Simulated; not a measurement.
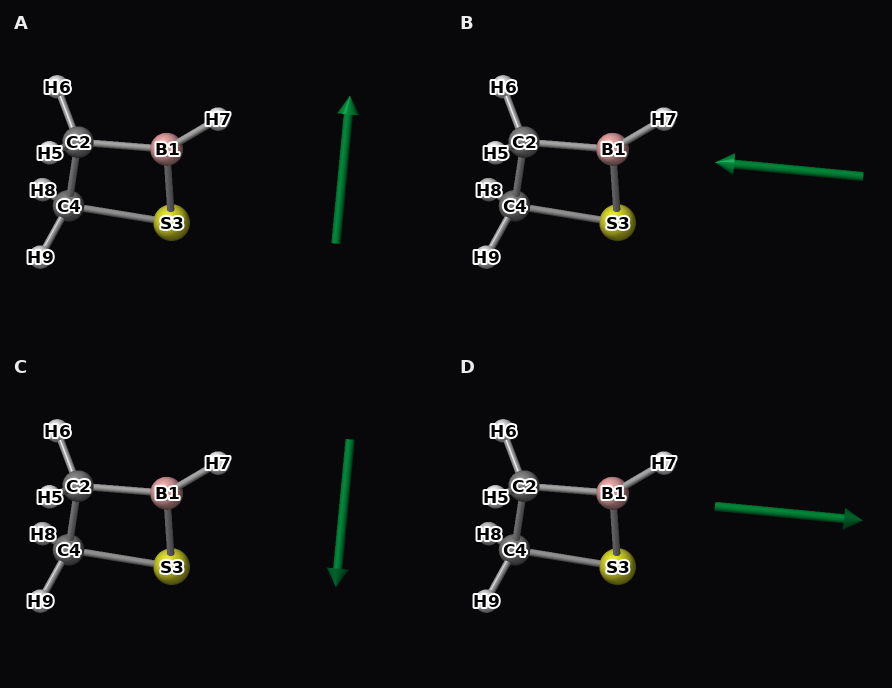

The same molecule four times, each with an arrow. The geometry was computed by an optimisation with PBE-D4/def2-SVP. No frequency run is at hand to confirm it as a minimum. Method: RKS PBE-D4/def2-SVP.

**Which arrow points along the dipole moment, from the negative to the positive end?**

B. The dipole moment is 1.63 D; it points from the side of H7 to the side of H5, H6, H8, H9 (the outermost atoms at the two ends).

Time and hardware: the run behind this (9 atoms in its input) took 32 s on 2 threads of Arm Neoverse V1. The host was shared, so the time is rough. The program was a development build.
